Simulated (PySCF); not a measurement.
## Electronic structure of AtS (doublet) in real space

| atom | x (Å) | y (Å) | z (Å) |
| --- | --- | --- | --- |
| At | 0.0000 | 0.0000 | -0.3174 |
| S | 0.0000 | 0.0000 | 2.0846 |

Level of theory: PBE0/x2c-TZVPPall, spin-free X2C-1e, Gaussian nucleus, at a bond length of 2.402 Å in PySCF.

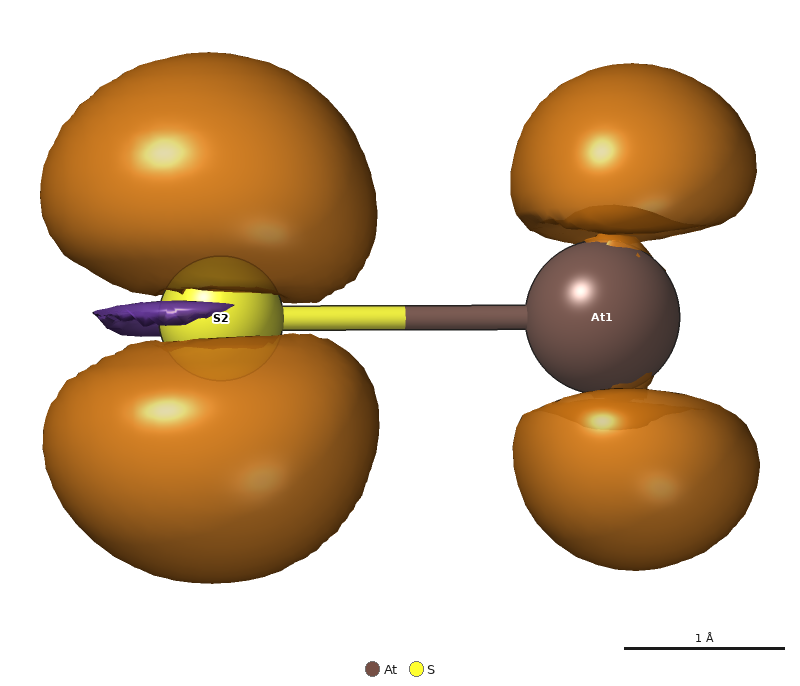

Figure 1. Isosurfaces of the spin density (α minus β) at +0.02 (orange) and −0.02 e/Å³ (purple), seen from one side.

**Describe the spin distribution.**

The unpaired spin (1 electron) lies mostly on S2 (about 0.8) and At1 (about 0.2), in electrons by Hirshfeld's partition.

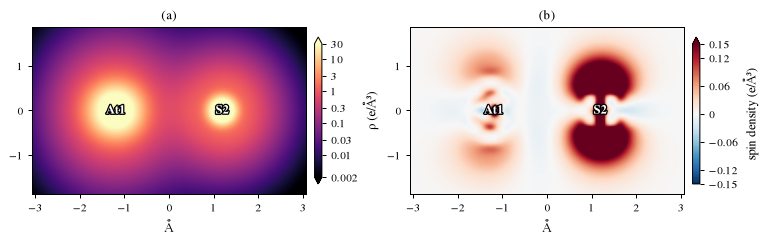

Figure 2. (a) electron density; (b) spin density on a plane that holds the molecular axis.

**What do the fields say about this system?**

- The plane passes through At and S nuclei.
- At–S (2.40 Å): ρ at the midpoint is about 0.69 e/Å³.

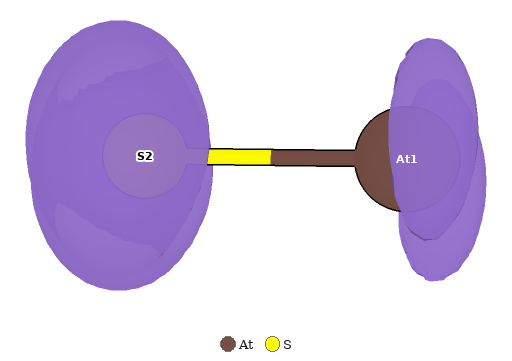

Figure 3. Isosurface of the electron localisation function at 0.8 (purple), seen from one side. Only the valence region is drawn (cores and ρ < 0.01 e/Å³ removed).

**What do the ELF domains correspond to?**

The ELF exceeds this value in one ring or bowl of non-bonding electrons around S and two lobes on At, pointing away from the bonds (non-bonding electrons). Along the contacts the grid gives the following. At–S (2.40 Å): the ELF peaks at about 0.75 between the atoms.
